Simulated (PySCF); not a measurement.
Atomic calculation for Sb²⁺

- system: Sb²⁺, configuration 1s2 2s2 2p6 3s2 3p6 3d10 4s2 4p6 4d10 5s1 5p2, multiplicity 2.
- method: unrestricted HF, aug-cc-pwCVTZ-DK3, spin-free X2C-1e, Gaussian nucleus (PySCF)

**Input**
```python
from pyscf import gto, scf, dft, mp, cc
import basis_set_exchange as bse
mol = gto.M(atom="Sb 0 0 0", charge=2, spin=1, symmetry="D2h",
            basis=gto.basis.parse(bse.get_basis("aug-cc-pwCVTZ-DK3", elements=["Sb"], fmt="nwchem")),
            nucmod="G")
mf = scf.UHF(mol).sfx2c1e()
mf.irrep_nelec = {'Ag': (8, 9), 'B1g': (2, 2), 'B2g': (2, 2), 'B3g': (2, 2), 'B1u': (4, 3), 'B2u': (4, 3), 'B3u': (3, 3)}
mf.kernel()
```

The script is an equivalent of what the driver set up; the driver started from orbitals of its own, so the log can be shorter than this script's would be, and it computed the properties (radii, ⟨L²⟩, response) afterwards. It held the occupations shell by shell, which the script's counts by irreducible representation don't always enforce.

**The program's output (extracts)**
```
damping factor = 0
level_shift factor = 0
DIIS = <class 'pyscf.scf.diis.CDIIS'>
diis_start_cycle = 1
diis_space = 10
diis_damp = 0
SCF conv_tol = 1e-09
SCF conv_tol_grad = None
number electrons alpha = 25  beta = 24
cycle= 1 E= -6476.45672235505  delta_E= -0.00171  |g|= 0.0111  |ddm|= 0.0766
cycle= 2 E= -6476.45683072693  delta_E= -0.000108  |g|= 0.00373  |ddm|= 0.0142
cycle= 3 E= -6476.45684706634  delta_E= -1.63e-05  |g|= 0.000679  |ddm|= 0.00665
cycle= 4 E= -6476.45684745306  delta_E= -3.87e-07  |g|= 0.000262  |ddm|= 0.00113
cycle= 5 E= -6476.45684747092  delta_E= -1.79e-08  |g|= 5.62e-05  |ddm|= 0.000261
cycle= 6 E= -6476.45684747264  delta_E= -1.72e-09  |g|= 5.83e-06  |ddm|= 9.42e-05
cycle= 7 E= -6476.45684747266  delta_E= -1.91e-11  |g|= 1.12e-06  |ddm|= 1.3e-05
converged SCF energy = -6476.45684747266  <S^2> = 1.7502966  2S+1 = 2.8286369
```

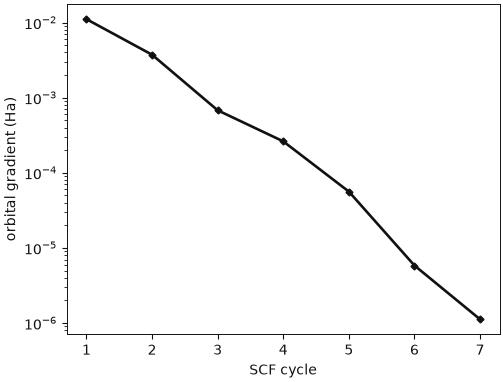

Convergence: orbital gradient against the SCF cycle. The residual falls at every step. It goes from 0.011 to 1.1×10⁻⁶ in 7 steps.

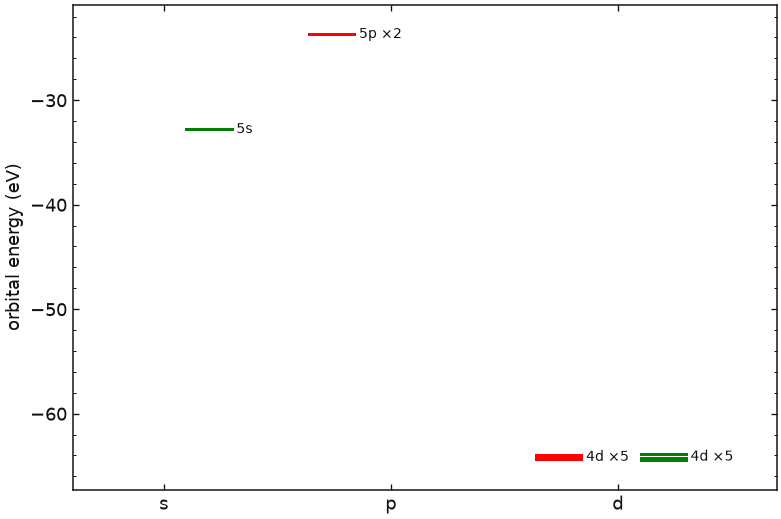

Orbital energies of the mean field, from the top down to −64.4 eV, by angular momentum, α spin at the left of each column and β at the right; ×n counts the orbitals under one label. Empty levels that the record names by l alone aren't drawn. The highest filled orbital is 5p α at −23.7 eV, the lowest empty one s α at −26.0 eV.

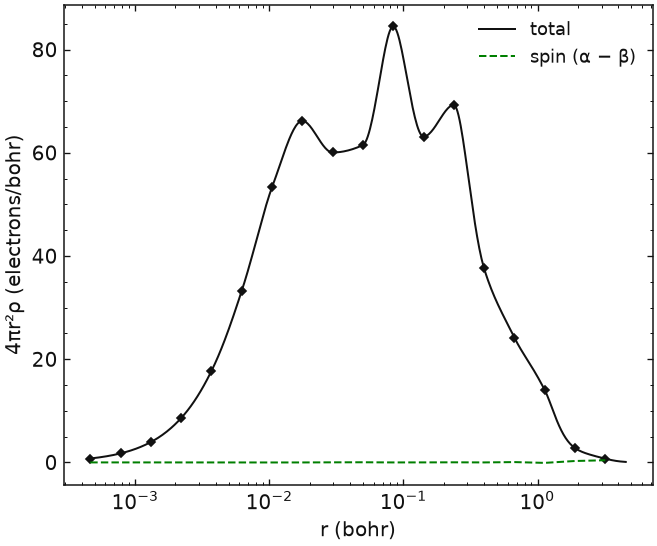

Spherically averaged radial density 4πr²ρ of the mean field and its spin part; markers are the stored points, which are sparse, and the line is a monotone interpolation between them. The largest stored value is 84.5 electrons/bohr at r = 0.084 bohr. Root-mean-square radii of the shells: 3p 0.352, 4s 0.844, 4p 0.911, 4d 1.10, 5s 2.23, 5p 2.72 bohr.

**Summary**

- outcome: converged
- total energy: −6476.4568 hartree
- ⟨S²⟩: 1.750
- ⟨L²⟩: 2.01
- SCF iterations: 7
- hardware: 1 CPU thread, shared host
- CPU time: 4.4 s (integrals apart)

**Notes**

The driver held the occupations shell by shell, and empty s levels lie below the filled 5p. Radii and densities are those of the two-component orbitals, without the picture-change correction, so the innermost s shells come out slightly too small (about 1 % for 1s near Z = 40, more for heavier atoms). This is not the ground configuration of the species. ⟨S²⟩ is 1.75 where a pure state of this multiplicity has 0.75, so the determinant is spin-contaminated.
